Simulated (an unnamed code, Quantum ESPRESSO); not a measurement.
## ZnSe (001), zinc blende: a film clamped to its substrate

A thin film takes the in-plane lattice of its substrate and is free along the normal. How do the free axis and the stress follow the misfit? The strained cell has c along the film normal; unstrained it is a = 3.9833 Å, b = 3.9833 Å, c = 5.6333 Å, α = 90.00°, β = 90.00°, γ = 90.00°, with 4 atoms.

Calculated with the unnamed code, PBEsol, PAW files of the set soft_1, cutoff 600 eV, Fermi–Dirac smearing 0.02 eV, k-mesh 7×7×5, no spin polarisation, no spin-orbit coupling.

Relaxed positions at 0 %:

```csv
atom,x,y,z
Se,0.5000,0.0000,0.7500
Se,0.0000,0.5000,0.2500
Zn,0.0000,0.0000,0.0000
Zn,0.5000,0.5000,0.5000
```

```
ε∥ (%)   a (Å)   c (Å)  ε⊥ (%)  σ (GPa, tension positive)
    −3  3.8638  5.8301   3.494                      −2.63
    −1  3.9435  5.6998   1.181                      −0.84
     0  3.9833  5.6333   0.000                      −0.02
     1  4.0232  5.5652  −1.208                       0.75
     2  4.0630  5.4961  −2.436                       1.46
     3  4.1028  5.4255  −3.689                       2.13
```

**Question.** A film of this kind shows the reflection with d = c/4 at 2θ = 64.611° (Cu Kα1, λ = 1.5406 Å). What are its in-plane strain and stress?

Least squares with y = y0 + y1 ε + y2 ε² (ε in %) gives ε⊥ = −0.002 + (−1.1967) ε + (−0.0106) ε² and σ = −0.02 + (0.793) ε + (−0.026) ε² GPa. The linear terms put the ratio of free to applied strain at −1.197 and the biaxial modulus at 79 GPa.

Bragg's law gives c = 4λ/(2 sin θ) = 5.7654 Å, so ε⊥ = 2.344 %. Solving the quadratic for the root near zero gives ε∥ = −2.00 % and σ = −1.71 GPa. The run was made at −2 % and its stress is −1.71 GPa.

For a cubic crystal strained in (001), ε⊥/ε∥ = −R with R = 2C12/C11, the modulus is C11 + C12 − 2C12²/C11 = C11(1 + R/2 − R²/2), so C11 = 90 GPa and C12 = 54 GPa.

The negative ε² term means that the crystal stiffens in compression and softens in tension.

The same fit over all rows at other levels or in other programs gives the strain ratio = −1.193 with PBEsol (Quantum ESPRESSO, GBRV).

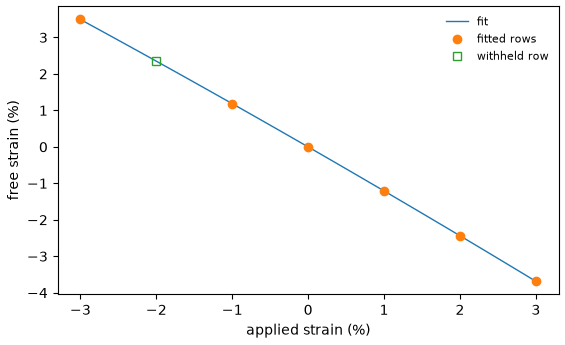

The fitted law, the rows behind it and the withheld row.

Measured cost of this study's runs, whether or not they are used above (PBEsol, ZnSe), on shared hosts:

| program | run | atoms | k-mesh | cutoff | hardware | runs | wall time |
| --- | --- | --- | --- | --- | --- | --- | --- |
| unnamed code | cell relaxation | 2 | 9×9×9 | 600 eV | 8 threads of Arm Neoverse N1 | 1 | 6.3 s |
| unnamed code | cell relaxation and bands | 4 | 7×7×5 | 600 eV | 8 threads of Arm Neoverse N1 | 7 | 19 to 36 s each |

[Logs are printed without paths, hosts, clocks, repeated set-up lines and the standing remarks that a program may print on its own settings, such as how far it seeks lower states.]

[This study's Quantum ESPRESSO runs used version 7.5.]
